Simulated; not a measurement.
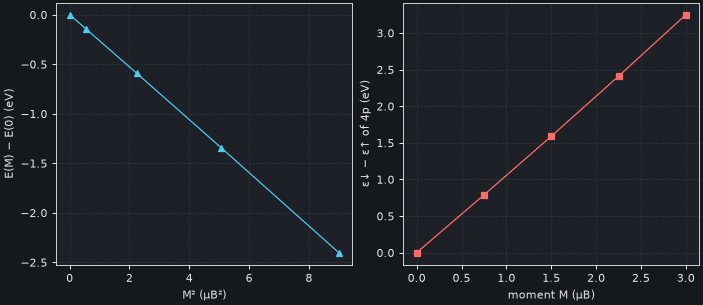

For Br²⁺ in [Ar] 3d10 4s2 4p3, the spin moment of the 4p shell is fixed at a series of values. Computed with the in-house radial solver: scalar-relativistic Kohn-Sham, PBE, spin-polarised, spherical densities, point nucleus. The plot shows the energy and the exchange splitting.

Describe both curves.

The energy falls with the moment, to −2.40 eV at M = 3 μB, the largest moment run, in line with Hund's first rule (at fractional spins the functional's fractional-spin error adds to the fall). A fit E = −I M²/4 gives an exchange integral I of about 1.1 eV, and the exchange splitting grows nearly in proportion to M, to 3.25 eV (1.1 eV per μB).

Timing: 5 timed runs behind this took 0.19 s of wall time each, on one thread (processor not recorded).
